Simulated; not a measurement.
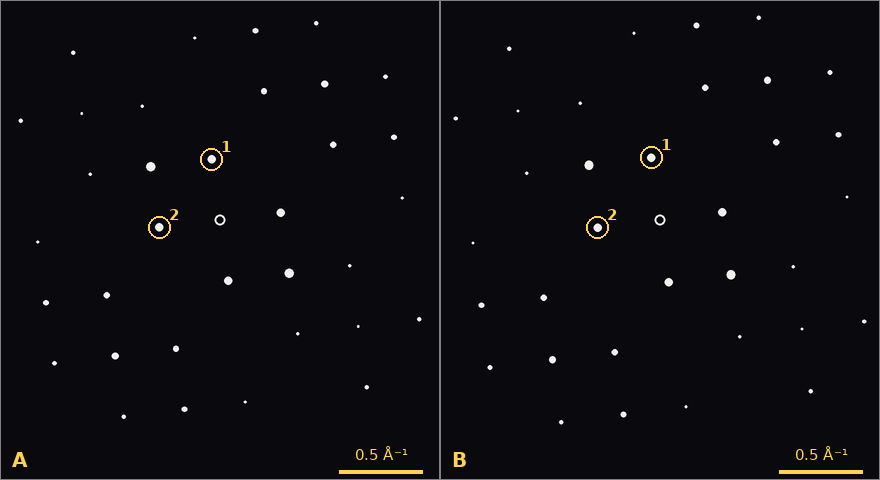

Kinematic electron diffraction patterns (300 kV, B = 0.5 Å², same scale) along [100] of the run's own cell, for the start and the end of one relaxation of Zn2B with DFT PBE, scalar-relativistic, plane waves, PAW. k mesh 20×20×20. The start is a generated model structure, and the relaxation ends in the nearest stationary point of its symmetry, not necessarily the ground state. Spot 1 is 0 -1 1 and spot 2 is 0 -1 0 in both.

Start structure:

```yaml
crystal:
  lattice:
    - [-1.36095, 1.36095, 10.21420]
    - [1.36095, -1.36095, 10.21420]
    - [1.36095, 1.36095, -10.21420]
  atoms:
    - { symbol: Zn, position: [0.43175, 0.43175, 0.00000] }
    - { symbol: Zn, position: [0.18175, 0.68175, 0.50000] }
    - { symbol: Zn, position: [0.31825, 0.81825, 0.50000] }
    - { symbol: Zn, position: [0.56825, 0.56825, 0.00000] }
    - { symbol: B, position: [0.00000, 0.00000, 0.00000] }
    - { symbol: B, position: [0.75000, 0.25000, 0.50000] }
```

Q: Which pattern belongs to the start structure, and which to the relaxed one?

A: A is the start: its cell gives d(1) = 2.698 Å, d(2) = 2.698 Å and an angle of 89.0°. B is the relaxed structure, with d(1) = 2.628 Å (-2.6 %), d(2) = 2.628 Å (-2.6 %) and 89.1°.

Q: Summarise the relaxation behind the change.

A: The volume changed by -1.4 % to 12.43 Å³ an atom; with the mean shift removed, the atoms moved by up to 0.03 Å relative to the cell; the space group stayed I4_1/amd (No. 141); the free energy fell by 11 meV an atom. Relaxed cell: a = 10.797 Å, b = 10.797 Å, c = 10.797 Å, α = 165.91°, β = 165.91°, γ = 19.98°.

Timing: the PBE cell relaxation behind this (6 atoms in its input) took 17 min (wall time) on one thread of Intel Xeon Platinum 8259CL (Skylake/Cascade Lake), with a peak memory of 1.3 GiB. Command: `dft run input.yaml --threads 1 --pin off --max-ram 2560MiB --backend cpu --events-out ev --progress --plain --runs-dir out`. The host was shared, and the program was a development build.
